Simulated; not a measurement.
# Relaxation around Mg on the Al site in AlP

Mg on the Al site in AlP, a crystal with space group F4̄3m: neutral, in a supercell of 64 atoms whose total spin moment was set to 1 μB. The atoms were relaxed with LDA.

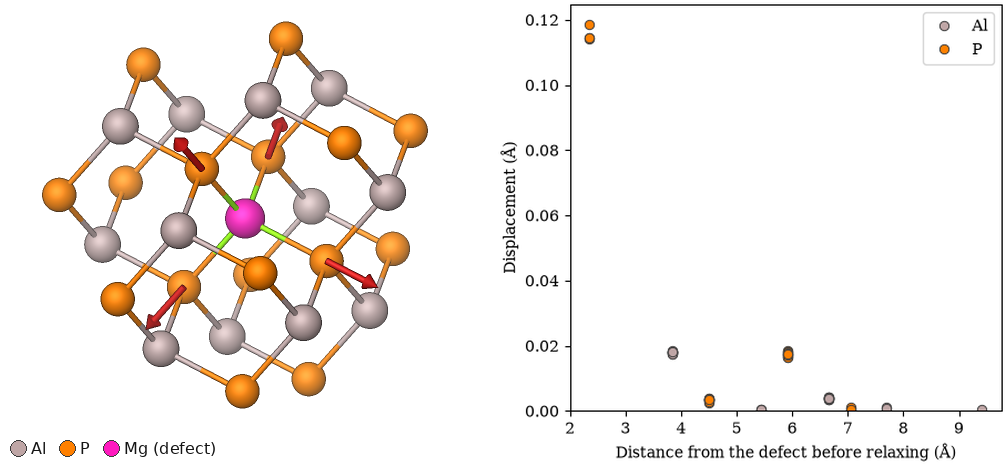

Left: the surroundings of the defect before relaxing, with arrows 13 times as long as the displacements. Right: how far each other atom moves.

The nearest neighbours of the Mg atom are four P. Their distance from it grows from 2.35 to 2.47 Å on average. The largest displacement of another atom is 0.12 Å; beyond 5.4 Å, half the shortest distance between a defect and its periodic image, no atom moves by more than 0.02 Å.

The run (relaxation of atoms, LDA, spin-polarised, MgAl31P32, 64 atoms, k-mesh 1×1×1, cutoff 420 eV) took 72 s on 4 threads of Arm Neoverse V1, shared host.
